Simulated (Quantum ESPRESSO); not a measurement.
# Bands of MoSeS along high-symmetry lines

A single layer of MoSeS with a hexagonal cell, 3.2 Å from its lowest to its highest nuclei, a = 3.252 Å in the plane. The bands below were computed with PBE in Quantum ESPRESSO (a plane-wave cutoff of 1415 eV). Dots are the computed points. Zero is the top of the valence band.

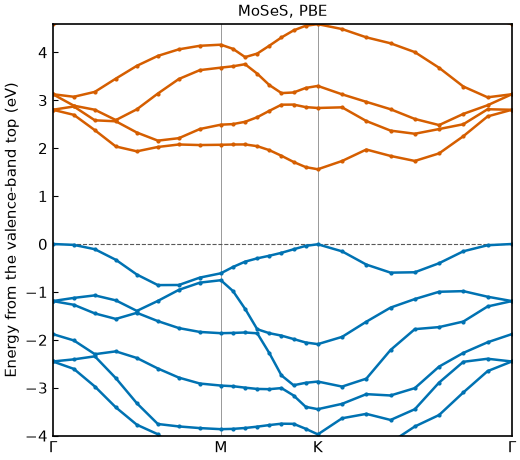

**Where on the path does the valence band peak?** At Γ. Another maximum, at K, lies only 6 meV lower.

**Where is the bottom of the conduction band?** At K.

**Is the gap on this path direct, and how large is it?** It is indirect, but only by 6 meV: 1.56 eV.

PBE as a rule gives too small a gap, so the measured one is probably larger. The run leaves out spin–orbit coupling, which splits some of these bands by up to a few tenths of an eV.

Wall times in the study that this comes from, which may hold more runs than are used here (Quantum ESPRESSO's pw.x, PBE, MoSeS, 3 atoms, cutoff 104 Ry), all on 8 MPI ranks of Arm Neoverse V2, shared host:

| run | k-mesh | wall time |
| --- | --- | --- |
| SCF | 12×12×1 | 31 s |
| bands at fixed density | – | 10 s |

Each time is that of one step. Some steps read the files of earlier runs, which need not all be listed here.

[This study's Quantum ESPRESSO runs used version 7.5.]
